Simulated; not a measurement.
**Be4CN3: from a guess to a relaxed structure**

Aim: relax a trial structure of Be4CN3 and see where it ends.

Method: DFT PBE, scalar-relativistic, plane waves, PAW.

## Step 1: The structure to begin with

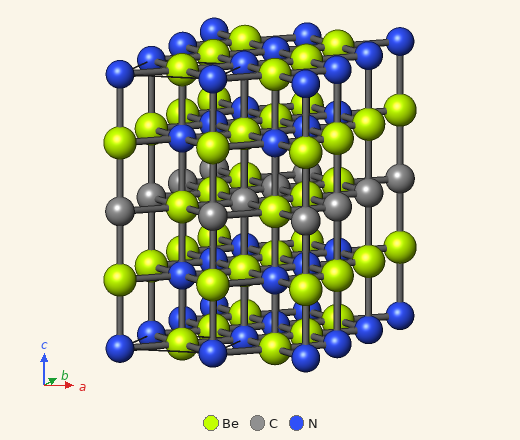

The starting structure, seen slightly off an axis (beryllium green, carbon grey, nitrogen blue). 2×3×1 cells are drawn. Atoms on the faces are drawn again on the opposite ones.

As a file:

```
Be C N
1.0
     2.76052    0.00000    0.00000
     0.00000    2.76052    0.00000
     0.00000    0.00000    7.80792
Be C N
4 1 3
Direct
  0.00000 0.00000 0.75000
  0.50000 0.50000 0.50000
  0.00000 0.00000 0.25000
  0.50000 0.50000 0.00000
  0.00000 0.00000 0.50000
  0.50000 0.50000 0.25000
  0.00000 0.00000 0.00000
  0.50000 0.50000 0.75000
```

Recipe of the guess: ordered mixture on the anion sites of rock salt (P4/mmm, No. 123). Its size is a rough estimate.

## Step 2: Probe: one point on a coarse mesh

input.yaml

```yaml
crystal:
  lattice:
    - [2.76051655, 0.0, 0.0]
    - [0.0, 2.76051655, 0.0]
    - [0.0, 0.0, 7.80791989]
  atoms:
    - { symbol: Be, position: [0.0, 0.0, 0.75] }
    - { symbol: Be, position: [0.5, 0.5, 0.5] }
    - { symbol: Be, position: [0.0, 0.0, 0.25] }
    - { symbol: Be, position: [0.5, 0.5, 0.0] }
    - { symbol: C, position: [0.0, 0.0, 0.5] }
    - { symbol: "N", position: [0.5, 0.5, 0.25] }
    - { symbol: "N", position: [0.0, 0.0, 0.0] }
    - { symbol: "N", position: [0.5, 0.5, 0.75] }
basis:
  ecutwfc: 420
kpoints:
  mp_grid: { grid: [6, 6, 2] }
hamiltonian:
  xc: pbe
scf:
  occupations: { method: gaussian, width: 0.1 }
  lower_state_search: "off"
output:
  forces: true
  stress: true
  eigenvalues: true
```

Launch:

```console
$ dft run input.yaml --threads 1 --pin off --max-ram 2048MiB --backend cpu --events-out ev --progress --plain --runs-dir out
```

The program printed, cut to the lines that bear on the results:

```text
Warning: RAYON_NUM_THREADS=1 ignored (pool sized by the plan → 1); use --threads N
[...]
Pseudopotentials: kind: paw
Pseudopotential: Be, paw, valence charge 2, recommended cutoff 420 eV (normal), Be.paw
Pseudopotential: C, paw, valence charge 4, recommended cutoff 420 eV (normal), C.paw
Pseudopotential: N, paw, valence charge 5, recommended cutoff 420 eV (normal), N.paw
Functional definition: PBE
[...]
Crystal: 8 atoms, lattice volume = 59.500 Å³
Basis set: ecut = 420 eV, 1191 PW (Γ), exchange–correlation on 40×40×108 points (8 copies of the dense FFT grid, shifted against one another)
Bands: 22, of which v1, the nominal top of the filled ones, is band 14 counted from 1 (13 counted from 0)
Symmetry: 16 space group operations
[...]
Fermi energy:    7.319273 eV
[...]
--- Forces (eV/Å), atoms counted from 1 ---
  atom   1  Be     0.00000000     0.00000000     1.00658639
  atom   2  Be     0.00000000     0.00000000     0.00000000
  atom   3  Be     0.00000000     0.00000000    -1.00658639
  atom   4  Be     0.00000000     0.00000000     0.00000000
  atom   5  C     -0.00000000     0.00000000     0.00000000
  atom   6  N      0.00000000     0.00000000     0.59235373
  atom   7  N     -0.00000000     0.00000000     0.00000000
  atom   8  N      0.00000000     0.00000000    -0.59235373
[...]
--- Stress (GPa, compression-positive) ---
      -19.677033       0.000000       0.000000
        0.000000     -19.677033       0.000000
        0.000000       0.000000     -17.560207
  P = ⅓ Tr σ = -18.9714 GPa (-189.714 kbar)
--- Band table (eV; the first three rows and the last of 20) ---
[... band rows left out ...]
[...]
```

Wall time 1.3 s (1 thread of Intel Xeon 6975P-C (Granite Rapids), shared host); peak memory 0.36 GiB.

The probe gives pressure -19.0 GPa, largest force 1.01 eV/Å, gap on this mesh none (metal). A cheap, loose relaxation comes first.

## Step 3: Spin check on a coarse mesh

Edit input.yaml of step 2 so:

```diff
@@ -10,6 +10,6 @@
     - { symbol: Be, position: [0.5, 0.5, 0.0] }
-    - { symbol: C, position: [0.0, 0.0, 0.5] }
-    - { symbol: "N", position: [0.5, 0.5, 0.25] }
-    - { symbol: "N", position: [0.0, 0.0, 0.0] }
-    - { symbol: "N", position: [0.5, 0.5, 0.75] }
+    - { symbol: C, position: [0.0, 0.0, 0.5], spin: 1.0 }
+    - { symbol: "N", position: [0.5, 0.5, 0.25], spin: 1.0 }
+    - { symbol: "N", position: [0.0, 0.0, 0.0], spin: 1.0 }
+    - { symbol: "N", position: [0.5, 0.5, 0.75], spin: 1.0 }
 basis:
@@ -27 +27,4 @@
   eigenvalues: true
+  populations: true
+magnetization:
+  spin_polarized: true
```

Launch:

```console
$ dft run input.yaml --threads 1 --pin off --max-ram 2048MiB --backend cpu --events-out ev --progress --plain --runs-dir out
```

The program printed, cut to the lines that bear on the results:

```text
[...]
SCF converged after 27 iterations
Magnetization: 0.0000 μB (13.5000 up, 13.5000 down)
Absolute magnetization: 0.0000 μB (∫|ρ↑−ρ↓|, with the PAW one-centre terms)
Spin contamination: 0.0000 ħ² per cell (⟨S²⟩ above its minimum at these occupations)
[...]
Free energy (F): -1770.483716 eV
[...]
E sigma→0 (E₀):  -1770.475751 eV
Entropy (-TS):   -0.015930 eV (-1.991 meV/atom)
Fermi energy:    7.319291 eV
[...]
--- Band table (eV; the first three rows and the last of 40) ---
[... band rows left out ...]
[...]
--- Löwdin populations: 8 sites ---
  site symbol       q [e]    m [muB]
     0     Be      0.4810     0.0000
     1     Be      0.4707    -0.0000
     2     Be      0.4810     0.0000
     3     Be      0.4853     0.0000
     4      C      5.3057     0.0000
     5      N      6.2710    -0.0000
     6      N      6.2955    -0.0000
     7      N      6.2710    -0.0000
  spilling = 0.034767 (of n_electrons = 27.000000)
```

It took 5.5 s on 1 thread of Intel Xeon 6975P-C (Granite Rapids), shared host; peak memory 0.38 GiB.

Per atom:

```csv
atom,Löwdin electrons
Be1,0.48
Be2,0.47
Be3,0.48
Be4,0.49
C5,5.31
N6,6.27
N7,6.30
N8,6.27
```

The Löwdin counts miss 0.94 of the 27 electrons, which the atomic orbitals do not span, so they are no charges.

The same cell is solved with trial moments on C and N. The largest site moment that stays is 0.00 μB and the cell's total 0.00 μB. The workflow keeps spin only above 0.25 μB on a site, so the next run goes without spin.

(Part 1 of 3 ends here.)
